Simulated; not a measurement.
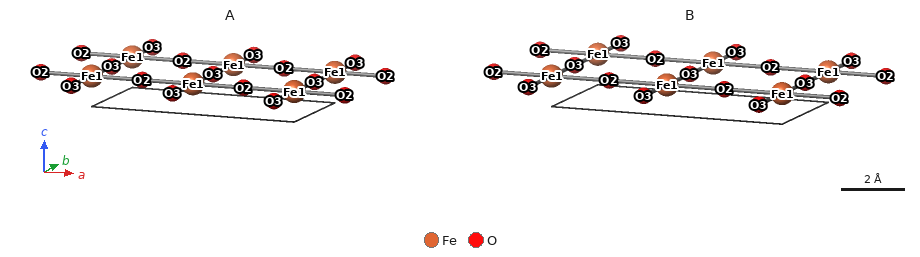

Two geometries of a free-standing layer of FeO$_{2}$ (a generated structure, set up in P4/mmm) (coarse preliminary run), drawn at one scale. One is the start of a relaxation, the other its converged end. The picture is a ball-and-stick view of the 2 × 1 repeat of the cell, outlined in the plane, without the vacuum, seen slightly off an axis.

All numbers below come from DFT PBE, scalar-relativistic, plane waves, PAW. Settings: plane-wave cutoff 420 eV; k-point mesh 4 × 4 × 1; occupations gaussian; smearing width 0.1 eV; collinear spin; cell and atoms relaxed; force threshold 0.04 eV/Å; at most 70 steps.

Which one is relaxed?

Answer. Structure A is the relaxed one. After 6 accepted moves (8 points after the start) the energy has fallen by 404 meV per atom. All forces vanish by symmetry, so only the cell relaxes. The line search rejected the trial step at point 5 of the run. The SCF was repeated once at an unchanged geometry on a basis and grid sized afresh for the cell, which shifted the energy by 4.6 meV per atom at most. No atom moves by more than 0.005 Å relative to the cell and the layer's centre. In the plane the drawn cell goes a 7.982 → 7.017 Å (−12.1 %), b 3.991 → 3.508 Å (−12.1 %). Among the contacts that change: Fe1–O2 1.996 → 1.754 Å. The program noted that it reset the height of the cell. The run may lie on a higher electronic state than the lowest, so the end point isn't shown to be the ground-state structure.

Limits of the set-up: the k-point mesh is coarse for a cell with partly filled bands.

The PBE cell relaxation behind this (3 atoms in its input) needed 3.1 min on one thread of Arm Neoverse V1, with a peak memory of 0.61 GiB. Command: `dft run input.yaml --threads 1 --pin off --max-ram 2048MiB --backend cpu --events-out ev --progress --plain --runs-dir out`. The host was shared, and the program was a development build.
